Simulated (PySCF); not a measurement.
```csv
atom,x (Å),y (Å),z (Å)
C,-3.2272,-0.0703,0.1404
C,-1.9902,-0.4893,0.0737
C,-0.7493,-0.8999,-0.0020
C,0.4085,-0.0208,-0.3645
O,1.4344,-0.2086,0.5657
C,2.5837,0.5178,0.2669
H,-3.6556,0.2944,1.0804
H,-3.8772,-0.0743,-0.7412
H,-0.5132,-1.9541,0.1916
H,0.7651,-0.2858,-1.3849
H,0.0857,1.0392,-0.4050
H,2.3934,1.6098,0.2455
H,3.3283,0.3103,1.0480
H,3.0137,0.2317,-0.7146
```

Geometry: PBE0-D3(BJ)/def2-SVP.

The calculation used PBE0/def2-SVPD, SCF density, gas phase (PySCF).

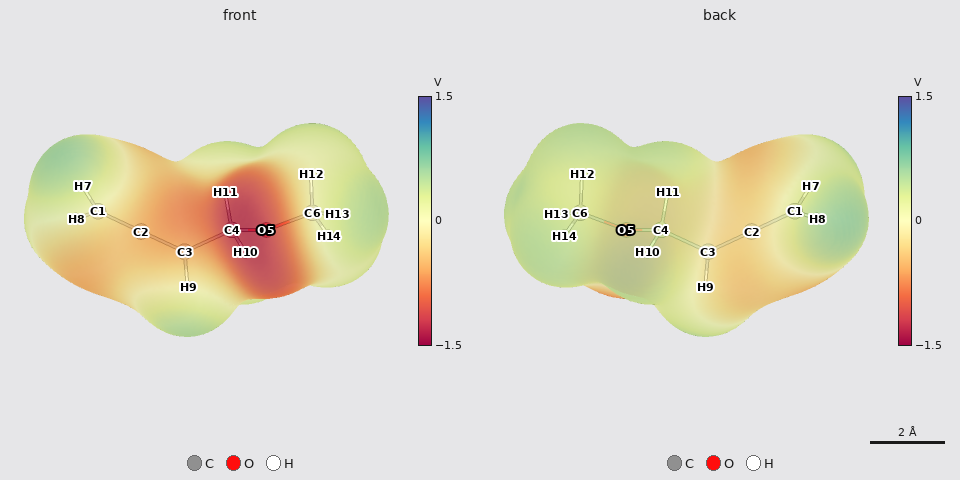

C5H8O (SMILES C=C=CCOC). The molecular electrostatic potential painted on the density surface at 0.001 e/bohr³, seen from the front and from behind; red is negative and blue positive.

**Where is the surface potential most negative and most positive?**

The most negative region (about −1.3 V, or −30 kcal/mol for a unit charge) lies over O5, the most positive (about +0.7 V, or +16 kcal/mol for a unit charge) over H7 and H8. O5 is a likely acceptor of a hydrogen bond.

**How polar is the molecule by this calculation?**

Its dipole moment is 1.24 D.

Run time: the TDDFT PBE0/def2-SVPD run behind this (14 atoms in its input) took 1.9 min (wall time) on one thread of Arm Neoverse V2, with a peak memory of 0.85 GiB. The host was shared, so the time is rough.
